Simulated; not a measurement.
# Work function of Sr(110) under C

PBE in the unnamed code; the work function is that of the covered face.

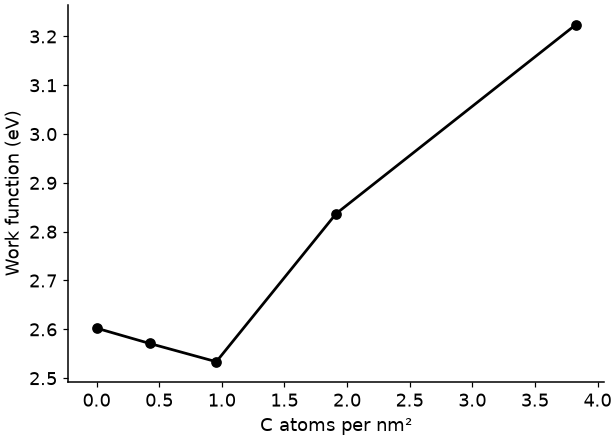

The clean face has 2.60 eV. With C the work function first falls to 2.53 eV at 1.0 per nm² and then rises to 3.22 eV at 3.8 per nm², the densest layer that was run. C was placed in hollows in every run. Whether layers this dense form on the real surface, or with other sites, isn't tested.

Unless a measurement is named, the values are calculated.

Wall times in the study that this comes from, which may hold more runs than are used here (unnamed code, PBE, cutoff 420 eV), all on 4 threads of Arm Neoverse V1, shared host:

| run | formula | atoms | k-mesh | wall time |
| --- | --- | --- | --- | --- |
| relaxation of atoms | Sr | 5 | 5×7×1 | 26 s |
| relaxation of atoms | Sr45C | 46 | 2×3×1 | 71 min |
| relaxation of atoms and DOS | Sr20C | 21 | 3×4×1 | 12 min |
| relaxation of atoms and DOS | Sr10C | 22 | 3×4×1 | 5.3 min |
| relaxation of atoms | Sr5C | 6 | 5×7×1 | 51 s |
